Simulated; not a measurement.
## 1T-VSeTe bilayer (like faces together) in a perpendicular field

What dipole does a perpendicular field induce in the 1T-VSeTe bilayer (like faces together)? A positive field points along +c.

Method: plane-wave DFT, LDA, built-in PAW.

**1. The starting structure**

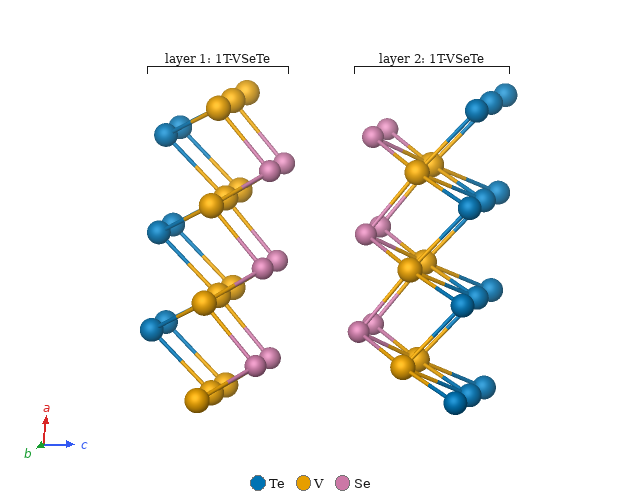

Start, viewed from the side, with the c axis across the page; tellurium blue, vanadium orange, selenium pink. 3×2×1 cells are drawn. Bonds to atoms that aren't drawn are left out. Some periodic images of atoms are drawn too.

The cell holds 6 atoms: 2 Te, 2 V and 2 Se. Cell: a = 3.465 Å, b = 3.465 Å, c = 51.564 Å, α = 90.0°, β = 90.0°, γ = 120.0°. Regions: layer 1: 1T-VSeTe, 3 atoms (1 Te, 1 V and 1 Se); layer 2: 1T-VSeTe, 3 atoms (1 Te, 1 V and 1 Se). Vacuum lies along c.

**2. Relaxation**

The starting cell is a guess, so the in-plane lattice and the atoms are relaxed first, with the slab cut off from its images along the normal.

input.yaml reads:

```yaml
crystal:
  lattice:
    - [3.465, 0.0, 0.0]
    - [-1.7325, 3.0007780241, 0.0]
    - [0.0, 0.0, 51.5640912129]
  atoms:
    - { symbol: Te, position: [0.6666666667, 0.3333333333, 0.4004724899] }
    - { symbol: V, position: [0.0, 0.0, 0.4378249607], spin: 1.0 }
    - { symbol: Se, position: [0.3333333333, 0.6666666667, 0.4699403216] }
    - { symbol: Te, position: [0.0, 0.0, 0.5995275101] }
    - { symbol: V, position: [0.3333333333, 0.6666666667, 0.5621750393], spin: 1.0 }
    - { symbol: Se, position: [0.6666666667, 0.3333333333, 0.5300596784] }
  periodic: [true, true, false]
magnetization:
  spin_polarized: true
kpoints:
  mp_grid: { grid: [12, 12, 1] }
hamiltonian:
  xc: lda
scf:
  occupations: { method: fermi_dirac, width: 0.05 }
  convergence: { dr2_threshold: 1.0e-09 }
relax:
  f_tol: 0.004
  max_steps: 90
  cell: {}
output:
  write_potential: true
  write_density: true
  volumetric_format: npy
```

The run is started by

```
$ dft run input.yaml --threads 4 --pin off --max-ram 6144MiB --backend cpu --events-out ev --progress --plain --runs-dir out
```

Numbers of over 12 decimals in the logs are rounded to 6 here.

The program printed:

```text
Warning: relax.cell: scf.convergence.dr2_threshold = 1e-9 eV is looser than the 1.46115734956e-10 eV advised for a relaxation that steers and ends on the stress (1e-10 eV for each atom of the cell: 6, times the square of relax.cell.stress_2d_tol = 0.05 N/m over 20.3 Å (the atoms' height at the walk's start and 5 Å past either face), 2.467e-2 GPa, over a crystal's default 0.05). What an SCF threshold leaves in a stress goes as its square root, and in the free energy as the threshold itself, and one threshold admits the most on a small cell: [figures from the program's tests cut] Set scf.convergence.dr2_threshold to 1.46115734956e-10 eV or tighter. [rest of the remark cut]
Engine: dft, x86_64-unknown-linux-gnu
Pseudopotentials: kind: paw
Pseudopotential: Te, paw, valence charge 16, recommended cutoff 420 eV (normal), Te.paw
Pseudopotential: V, paw, valence charge 13, recommended cutoff 420 eV (normal), V.paw
Pseudopotential: Se, paw, valence charge 16, recommended cutoff 420 eV (normal), Se.paw
Functional definition: SPW92
  exchange = slater_x
  correlation = pw_c
Crystal: 6 atoms, lattice volume = 536.148 Å³
Basis set: ecut = 420 eV, 10427 PW (Γ)
Bands: 56, of which v1, the nominal top of the filled ones, is band 45 counted from 1 (44 counted from 0)
Symmetry: 6 space group operations
Space group: P3m1 (ITA 156), of the structure as read, at distance tolerance 8.1e-5 Å
Magnetic group: BNS 156.49 (UNI 1279), of the structure as read, at distance tolerance 8.1e-5 Å
k-points: 19 of 144 (time reversal used)
Non-local potential: Te, projectors of the file, l = 0: 2, l = 1: 2, l = 2: 2, l = 3: 2
Non-local potential: V, projectors of the file, l = 0: 3, l = 1: 2, l = 2: 3, l = 3: 1
Non-local potential: Se, projectors of the file, l = 0: 2, l = 1: 2, l = 2: 3, l = 3: 1
PAW form: soft (Blöchl's): semilocal exchange-correlation on the pseudo side does not see the compensation charge
PAW frozen core: Te, regenerated for the run's functional, and the local potential with it (the file was generated under x = pbe(κ = 0.804, μ = 0.219515), c = pbe(β = 0.066725))
PAW frozen core: V, regenerated for the run's functional, and the local potential with it (the file was generated under x = pbe(κ = 0.804, μ = 0.219515), c = pbe(β = 0.066725))
PAW frozen core: Se, regenerated for the run's functional, and the local potential with it (the file was generated under x = pbe(κ = 0.804, μ = 0.219515), c = pbe(β = 0.066725))
PAW one-centre angular grid: Te, 590 points (default); XC on 64 Gauss nodes
PAW one-centre angular grid: V, 590 points (default); XC on 64 Gauss nodes
PAW one-centre angular grid: Se, 590 points (default); XC on 64 Gauss nodes
Initial density: superposition of atomic densities (neutral atoms: chi_scale 0, normalization atom)
Starting moments: Σ|m| = 2 μB on 2 of 6 sites
Initial wavefunctions: pseudopotential atomic-orbital guess
Functional: x = slater, c = lda
SCF iter   1: F=—  HF=-30144.854703 eV  |F-HF|=—  |Δ(HF+E_count)|=         —  Δρ=1.10e-2 (↑1.10e-2 ↓8.36e-3)  dr2=4.94e0  dr2_m=5.10e-2  M=1.516 μB ∫|m|=1.964 μB  β_m=0.30  ethr=3.10e-3  ⟨swp⟩=17.2  Hψ=13257  notcnv=0  defer=4
Mixer restart at iter 1: flushing history
preconditioner: auto → LDOS  [metal: Δε(μ)=0.050 eV  Ē_g=7.223 eV  σ=0.050 eV  W_gap=0.24  n_scr=32 (ndim 8)  ℏωp=9.4 eV  f_vac=0.719  D(μ)=3.18/eV (n_scr^D=16)]
spin=Collinear: LDOS preconditioning applied to the charge; magnetization (m = ρ↑ − ρ↓) channel mixes plain (no charge-response kernel on spin).
SCF iter   2: F=—  HF=-30143.967075 eV  |F-HF|=—  |Δ(HF+E_count)|=   8.88e-1  Δρ=6.12e-3 (↑6.12e-3 ↓4.96e-3)  dr2=9.99e-1  dr2_m=2.07e-2  M=1.540 μB ∫|m|=1.981 μB  β_m=0.41  ethr=3.10e-3  ⟨swp⟩=3.3  Hψ=3540  notcnv=0  defer=75
SCF iter   3: F=—  HF=-30143.835668 eV  |F-HF|=—  |Δ(HF+E_count)|=   1.31e-1  Δρ=2.11e-3 (↑2.11e-3 ↓1.96e-3)  dr2=6.15e-2  dr2_m=3.80e-3  M=1.540 μB ∫|m|=1.979 μB  β_m=0.56  ethr=1.11e-3  ⟨swp⟩=3.0  Hψ=3667  notcnv=0  defer=75
SCF iter   4: F=—  HF=-30143.870668 eV  |F-HF|=—  |Δ(HF+E_count)|=         —  Δρ=1.43e-3 (↑1.43e-3 ↓1.15e-3)  dr2=3.34e-3  dr2_m=7.15e-3  M=1.433 μB ∫|m|=1.827 μB  β_m=0.56  ethr=6.83e-5  ⟨swp⟩=3.5  Hψ=4594  notcnv=0  defer=74
SCF iter   5: F=—  HF=-30143.872203 eV  |F-HF|=—  |Δ(HF+E_count)|=   1.53e-3  Δρ=6.01e-4 (↑6.01e-4 ↓5.63e-4)  dr2=3.87e-4  dr2_m=1.46e-3  M=1.432 μB ∫|m|=1.820 μB  β_m=0.78  ethr=3.72e-6  ⟨swp⟩=3.0  Hψ=3665  notcnv=0  defer=72
SCF iter   6: F=—  HF=-30143.872597 eV  |F-HF|=—  |Δ(HF+E_count)|=   3.94e-4  Δρ=1.33e-4 (↑1.00e-4 ↓1.33e-4)  dr2=2.89e-5  dr2_m=6.37e-5  M=1.423 μB ∫|m|=1.800 μB  β_m=0.74  ethr=4.31e-7  ⟨swp⟩=3.1  Hψ=3632  notcnv=0  defer=72
SCF iter   7: F=—  HF=-30143.872576 eV  |F-HF|=—  |Δ(HF+E_count)|=   2.07e-5  Δρ=5.18e-5 (↑5.14e-5 ↓5.18e-5)  dr2=5.31e-6  dr2_m=1.21e-5  M=1.420 μB ∫|m|=1.794 μB  β_m=0.87  ethr=3.21e-8  ⟨swp⟩=3.4  Hψ=4225  notcnv=0  defer=72
SCF iter   8: F=—  HF=-30143.872585 eV  |F-HF|=—  |Δ(HF+E_count)|=   8.38e-6  Δρ=1.14e-5 (↑1.06e-5 ↓1.14e-5)  dr2=3.55e-6  dr2_m=1.08e-7  M=1.418 μB ∫|m|=1.790 μB  β_m=0.81  ethr=5.90e-9  ⟨swp⟩=2.9  Hψ=4240  notcnv=0  defer=72
SCF iter   9: F=—  HF=-30144.759883 eV  |F-HF|=—  |Δ(HF+E_count)|=         —  Δρ=2.25e-2 (↑2.25e-2 ↓2.24e-2)  dr2=1.03e-2  dr2_m=2.47e0  M=-0.300 μB ∫|m|=2.136 μB  β_m=1.00  ethr=3.94e-9  ⟨swp⟩=3.0  Hψ=3809  notcnv=0  defer=72
Mixer restart at iter 9: flushing history
SCF iter  10: F=—  HF=-30143.894689 eV  |F-HF|=—  |Δ(HF+E_count)|=   8.65e-1  Δρ=3.46e-3 (↑3.46e-3 ↓3.26e-3)  dr2=2.13e-2  dr2_m=5.53e-2  M=0.008 μB ∫|m|=1.827 μB  β_m=0.81  ethr=5.56e-5  ⟨swp⟩=3.9  Hψ=4668  notcnv=0  defer=72
SCF iter  11: F=—  HF=-30143.876485 eV  |F-HF|=—  |Δ(HF+E_count)|=   1.82e-2  Δρ=8.42e-4 (↑8.35e-4 ↓8.42e-4)  dr2=5.51e-4  dr2_m=3.40e-3  M=0.001 μB ∫|m|=1.793 μB  β_m=0.91  ethr=2.37e-5  ⟨swp⟩=2.8  Hψ=3021  notcnv=0  defer=72
SCF iter  12: F=—  HF=-30143.875968 eV  |F-HF|=—  |Δ(HF+E_count)|=   5.17e-4  Δρ=2.73e-4 (↑2.64e-4 ↓2.73e-4)  dr2=1.75e-3  dr2_m=2.26e-4  M=0.015 μB ∫|m|=1.764 μB  β_m=0.75  ethr=6.12e-7  ⟨swp⟩=4.2  Hψ=4744  notcnv=0  defer=72
SCF iter  13: F=—  HF=-30143.875580 eV  |F-HF|=—  |Δ(HF+E_count)|=   3.88e-4  Δρ=6.54e-5 (↑6.54e-5 ↓6.26e-5)  dr2=3.60e-5  dr2_m=1.73e-5  M=0.011 μB ∫|m|=1.764 μB  β_m=0.75  ethr=6.12e-7  ⟨swp⟩=3.0  Hψ=3658  notcnv=0  defer=72
SCF iter  14: F=—  HF=-30143.875578 eV  |F-HF|=—  |Δ(HF+E_count)|=   1.91e-6  Δρ=2.72e-5 (↑2.53e-5 ↓2.72e-5)  dr2=1.80e-6  dr2_m=3.29e-6  M=0.012 μB ∫|m|=1.759 μB  β_m=0.86  ethr=4.00e-8  ⟨swp⟩=3.1  Hψ=3870  notcnv=0  defer=71
[...]
relax step   7: F+E_penalty+E_count = -30144.78818365 eV  Δ(F+E_penalty+E_count) = +3.337e-6 eV  max|allowed force component| = 1.220e-2 eV/Å  Δτ_max = 0.0034 Å  P = -0.032 N/m  Ω = 504.413 Å³  energy of the carried Pulay correction = +2.143e-3 eV  fix = [c, alpha, beta]  reactions: c -0.000 N/m  (8 SCF iters, accepted)
[...]
relax step   8: F+E_penalty+E_count = -30144.78820538 eV  Δ(F+E_penalty+E_count) = -2.173e-5 eV  max|allowed force component| = 2.639e-4 eV/Å  Δτ_max = 0.0016 Å  P = -0.001 N/m  Ω = 504.288 Å³  energy of the carried Pulay correction = +2.152e-3 eV  fix = [c, alpha, beta]  reactions: c -0.000 N/m  (7 SCF iters, accepted)
Initial wavefunctions: pseudopotential atomic-orbital guess (no wavefunctions were taken with the density)
iter 1 solved again at ethr=3.63e-7 eV; its pass at ethr=3.10e-3 eV (dr2=3.26e-4 eV) is discarded
SCF iter   1: F=—  HF=-30144.786386 eV  |F-HF|=—  |Δ(HF+E_count)|=         —  Δρ=1.87e-5 (↑1.86e-5 ↓1.87e-5)  dr2=3.43e-6  dr2_m=1.22e-11  M=0.000 μB ∫|m|=0.000 μB  β_m=0.65  ethr=3.63e-7  ⟨swp⟩=6.3  Hψ=21140  notcnv=0
preconditioner: auto → LDOS  [metal: Δε(μ)=0.053 eV  Ē_g=7.453 eV  σ=0.050 eV  W_gap=0.25  n_scr=26 (ndim 8)  ℏωp=9.6 eV  f_vac=0.738  D(μ)=4.98/eV (n_scr^D=20)]
spin=Collinear: LDOS preconditioning applied to the charge; magnetization (m = ρ↑ − ρ↓) channel mixes plain (no charge-response kernel on spin).
SCF iter   2: F=—  HF=-30144.786297 eV  |F-HF|=—  |Δ(HF+E_count)|=   8.91e-5  Δρ=6.89e-6 (↑6.85e-6 ↓6.89e-6)  dr2=7.29e-7  dr2_m=5.00e-12  M=0.000 μB ∫|m|=0.000 μB  β_m=0.51  ethr=3.82e-9  ⟨swp⟩=3.5  Hψ=4898  notcnv=0
SCF iter   3: F=—  HF=-30144.786297 eV  |F-HF|=—  |Δ(HF+E_count)|=   2.35e-8  Δρ=2.64e-6 (↑2.60e-6 ↓2.64e-6)  dr2=8.11e-8  dr2_m=6.04e-12  M=0.000 μB ∫|m|=0.000 μB  β_m=0.60  ethr=8.10e-10  ⟨swp⟩=2.7  Hψ=3646  notcnv=0
SCF iter   4: F=—  HF=-30144.786297 eV  |F-HF|=—  |Δ(HF+E_count)|=   1.23e-7  Δρ=4.60e-7 (↑4.53e-7 ↓4.60e-7)  dr2=3.10e-9  dr2_m=3.18e-12  M=0.000 μB ∫|m|=0.000 μB  β_m=0.70  ethr=9.01e-11  ⟨swp⟩=2.7  Hψ=3646  notcnv=0
SCF iter   5: F=—  HF=-30144.786297 eV  |F-HF|=—  |Δ(HF+E_count)|=   2.69e-8  Δρ=1.07e-7 (↑1.07e-7 ↓1.02e-7)  dr2=2.19e-10  dr2_m=1.76e-12  M=0.000 μB ∫|m|=0.000 μB  β_m=0.67  ethr=3.44e-12  ⟨swp⟩=3.8  Hψ=4961  notcnv=0
SCF iter   6: F=-30144.786297 eV  HF=-30144.786297 eV  |F-HF|=9.20e-10  |Δ(HF+E_count)|=  9.42e-10  Δρ=1.01e-7 (↑8.86e-8 ↓1.01e-7)  dr2=3.44e-10  dr2_m=2.34e-13  M=0.000 μB ∫|m|=0.000 μB  ethr=1.00e-12  ⟨swp⟩=12.7  Hψ=15755  notcnv=0
the starting moments were not kept: the SCF closed with an absolute magnetisation of 5.1e-6 μB, where they sum to 2 μB in size (2 sites). That is at most 0.1 of that sum. Measured as dr2_m measures the in/out step, that magnetisation stands 1.2e-11 eV from none, at or under the dr2_threshold of 1.0e-9 eV: it is no larger than a step whose dr2_m would equal this threshold.
SCF 9 converged in 6 iterations: F = -30144.786297 eV  dr2 = 3.44e-10
relax step   9: F+E_penalty+E_count = -30144.78629690 eV  Δ(F+E_penalty+E_count) = +1.908e-3 eV  max|allowed force component| = 2.162e-4 eV/Å  Δτ_max = 0.0000 Å  P = -0.014 N/m  Ω = 504.288 Å³  fix = [c, alpha, beta]  reactions: c -0.000 N/m  stress off target by 1.39e-2 N/m on what of the cell is left free  SCF on the basis re-selected at this cell (its energy is not comparable with the rows above)  (6 SCF iters)
basis re-selected at this cell: Δ(F+E_penalty+E_count) = +1.908e-3 eV, ΔP = -0.012 N/m vs the last step (what re-selecting the basis moved, of the pressure what is left beyond the Pulay correction that the steps carried, after the strain that the cell walked since its last selection, with what the two solves' SCF thresholds leave and, on support functions, any second-order correction that the steps lacked; it is no m [...]
WARN: The output density's exchange-correlation potential varies sharply where the density is thin. Do not read a vacuum level from v_tot or v_xc, or from such a field of the output density. On a cell that repeats whose density bears no net charge and no dipole along the vacuum's axis use v_es (v_loc + v_h of the components); under efield.dipole_correction with no amplitude use v_es + v_field, which holds any externa [...]
SCF converged after 6 iterations
Magnetization: 0.0000 μB (45.0000 up, 45.0000 down)
Absolute magnetization: 0.0000 μB (∫|ρ↑−ρ↓|, with the PAW one-centre terms)
Spin contamination: 0.0000 ħ² per cell (⟨S²⟩ above its minimum at these occupations)
Per-site moments (μB) at R_I (Å): [(-2.0013133093020908e-7, 1.091912), (3.487993874513181e-6, 1.003646), (-5.2772586587476104e-8, 1.003646), (-1.9601162510054673e-8, 1.091313), (1.7299232525630087e-7, 1.004695), (-4.479505290100765e-8, 1.004695)]
Free energy (F): -30144.786297 eV
Harris-Foulkes:  -30144.786297 eV  (|F-HF|=9.20e-10)
Internal energy: -30144.742884 eV  (E = F + TS)
E sigma→0 (E₀):  -30144.764591 eV
Entropy (-TS):   -0.043413 eV (-7.235 meV/atom)
Fermi energy:    -4.678538 eV
--- Per-component energies (eV) ---
  E_band       = -2998.529574
  E_kinetic    = 1280.783405
  E_local      = -684608.662409  (includes V_loc(G=0)·N_el)
  E_nonlocal   = -1867.274870
  E_hartree    = 341837.575168
  E_xc         = -716.882083
  E_vxc        = -740.774123  (∫ρ·V_xc dr)
  E_paw        = -14798.833718  (= ΣΔE_a)
  E_vpaw       = -737.747647  (= ΣTr[D̂ρ^β])
  E_aug_tail   = -0.001059  (compensation charges beyond the density's cutoff)
  E_ewald      = 328722.068336
  E_core_change = 6.484347  (= ΣΔE_core)
  E_smearing   = -0.043413  (= −TS)
  E_closure    = -0.000000  (closes the sum)
  Σ components = -30144.786297   (vs F -30144.786297, Δ=0.00e0)
--- Forces (eV/Å), atoms counted from 1 ---
  atom   1  Te     0.00000000     0.00000000     0.00008025
  atom   2  V     -0.00000000    -0.00000000     0.00025364
  atom   3  Se     0.00000000    -0.00000000     0.00012301
  atom   4  Te     0.00000000     0.00000000    -0.00014212
  atom   5  V      0.00000000    -0.00000000    -0.00008335
  atom   6  Se     0.00000000    -0.00000000    -0.00000662
  max |Σ_I F_I| component: 2.25e-4 eV/Å
--- 2D stress c σ (N/m, compression-positive) ---
       -0.013929      -0.000000      -0.000000
        0.000000      -0.013929      -0.000000
       -0.000000      -0.000000      -0.000000
  P = ½ c Tr σ = -0.0139 N/m
--- Band table (eV; the first three rows and the last of 38) ---
  k-point 0 ↑: bands = [... 41 lower, -4.7350, -4.7350, -4.7156, -4.7156, -3.8376, -3.1413, -3.1413, -2.9826, ... 7 higher]
  k-point 1 ↑: bands = [... 41 lower, -5.0021, -4.8742, -4.8471, -4.8090, -4.2242, -3.3253, -3.1061, -3.0397, ... 7 higher]
  k-point 2 ↑: bands = [... 41 lower, -5.9475, -5.1428, -5.1056, -4.8588, -4.5694, -3.6821, -3.2659, -3.1329, ... 7 higher]
  k-point 18 ↓: bands = [... 41 lower, -7.1689, -7.1524, -7.1452, -4.0515, -4.0279, -3.8729, -3.8475, -3.8263, ... 7 higher]
  the weakly bound empty levels are not read free of the cell's end (no_gap_told)
--- Relaxed structure (8 steps of the walk, 7 accepted, 1 SCFs on fresh bases) ---
  F+E_penalty+E_count = -30144.78629690 eV   max|allowed force component| = 2.162e-4 eV/Å   (the final SCF, on the basis selected at the relaxed cell)
  cell:  # Å, volume = 504.2885 Å³
    - [3.360474, 0, 0]
    - [-1.680237, 2.910256, 0]
    - [0, 0, 51.5640912129]
  atoms:
    - { symbol: Te, position: [0.666667, 0.333333, 0.408577] }
    - { symbol: V, position: [6.250210614568886e-18, 0, 0.443500] }
    - { symbol: Se, position: [0.333333, 0.666667, 0.471973] }
    - { symbol: Te, position: [-8.927261414190673e-18, 0, 0.591422] }
    - { symbol: V, position: [0.333333, 0.666667, 0.556542] }
    - { symbol: Se, position: [0.666667, 0.333333, 0.527986] }
```

The job ended after 3.8 min (4 threads of Intel Xeon Platinum 8488C (Sapphire Rapids), shared host; peak memory 1.8 GiB).

The steps of the relaxation:

```
step  energy less that of the first step (eV)  largest force component (eV/Å)  volume (Å³)
   1                                   0.0000                          1.9918       536.15
   2                                  -0.8024                          0.2756       522.68
   3                                  -0.8989                          0.1561       502.15
   4                                  -0.8984                          0.1928       503.21
   5                                  -0.9115                          0.0384       503.80
   6                                  -0.9126                          0.0071       504.10
   7                                  -0.9126                          0.0122       504.41
   8                                  -0.9126                          0.0003       504.29
  9*                                  -0.9107                          0.0002       504.29
```

Relaxation steps marked * repeat the geometry before them on a plane-wave basis chosen anew for their cell, so energy and pressure can jump there. Relaxation step 4 was tried and not accepted.

The run keeps the 6 symmetry operations that it works with, so distortions that break them were not tested.

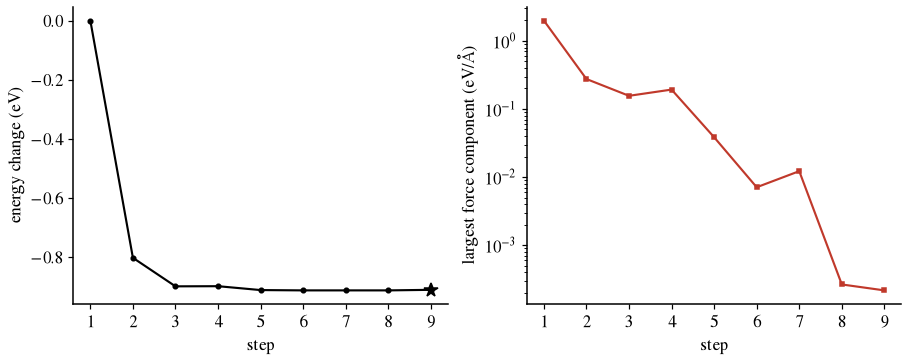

Energy and largest force along the relaxation. Stars mark steps on a basis chosen anew.

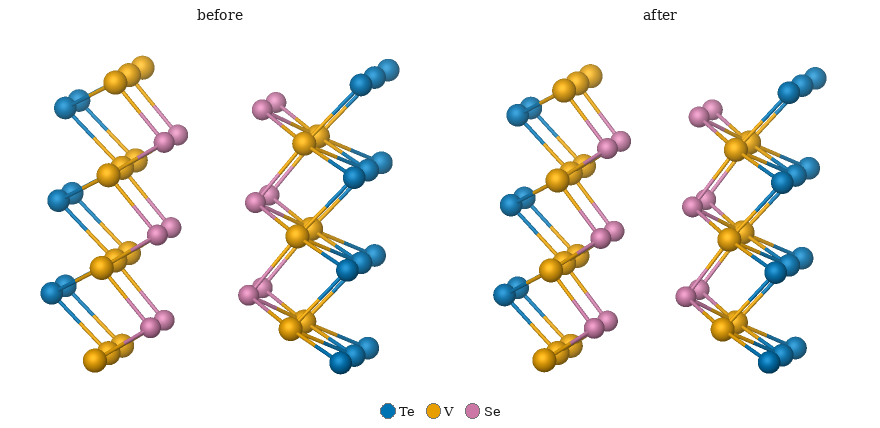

Before and after, at one scale. Bonds to atoms that aren't drawn are left out.

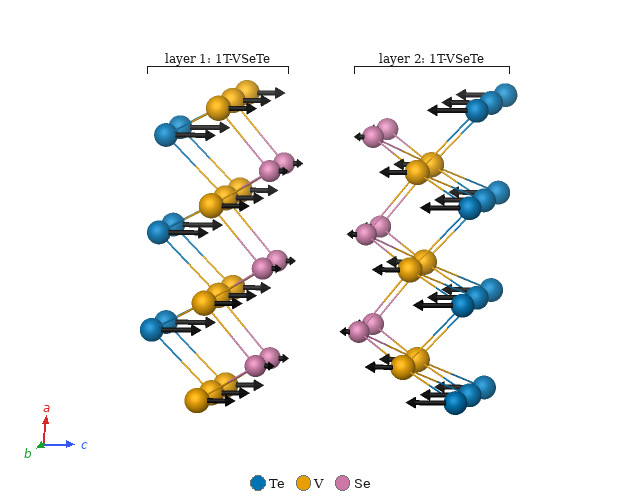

Displacements in the relaxation, exaggerated, measured against the changing cell; the longest in the cell stands for 0.42 Å. Bonds to atoms that aren't drawn are left out. 3×2×1 cells are drawn. Some periodic images of atoms are drawn too.

```csv
cell as run,before,after,change
a (Å),3.465,3.360,-3.0 %
b (Å),3.465,3.360,-3.0 %
```

The atoms that moved most (Å, along periodic axes as changes of fractional coordinates times the final cell, across vacuum about the mean position):

| atom | dx | dy | dz | length |
| --- | --- | --- | --- | --- |
| Te4 | 0.000 | 0.000 | -0.418 | 0.418 |
| Te1 | 0.000 | 0.000 | 0.418 | 0.418 |
| V2 | 0.000 | 0.000 | 0.293 | 0.293 |
| V5 | 0.000 | 0.000 | -0.290 | 0.290 |
| Se6 | 0.000 | 0.000 | -0.107 | 0.107 |
| Se3 | 0.000 | 0.000 | 0.105 | 0.105 |

Final coordinates:

```xyz
6
Lattice="3.3605 0.0000 0.0000 -1.6802 2.9103 0.0000 0.0000 0.0000 51.5641" Properties=species:S:1:pos:R:3
Te    1.6802    0.9701   21.0679
V     0.0000    0.0000   22.8686
Se    0.0000    1.9402   24.3369
Te    0.0000    0.0000   30.4962
V     0.0000    1.9402   28.6976
Se    1.6802    0.9701   27.2251
```

Numbers from this step:

```
energy at zero smearing : -30144.7646 eV
```

The lattice constant a goes from 3.465 to 3.360 Å.

(Part 1 of 3 ends here.)

[Logs are printed without paths, hosts, clocks, repeated set-up lines and the standing remarks that a program may print on its own settings, such as how far it seeks lower states.]

[Hosts, paths, dates, database ids (printed as entryN), source tags and the programs' standing remarks are cut or masked in the printed files.]

[Maps of the electrostatic potential energy from the program leave out the sawtooth potential of an applied field or a dipole correction, so their vacuum need not be flat; planar profiles and work functions include it.]
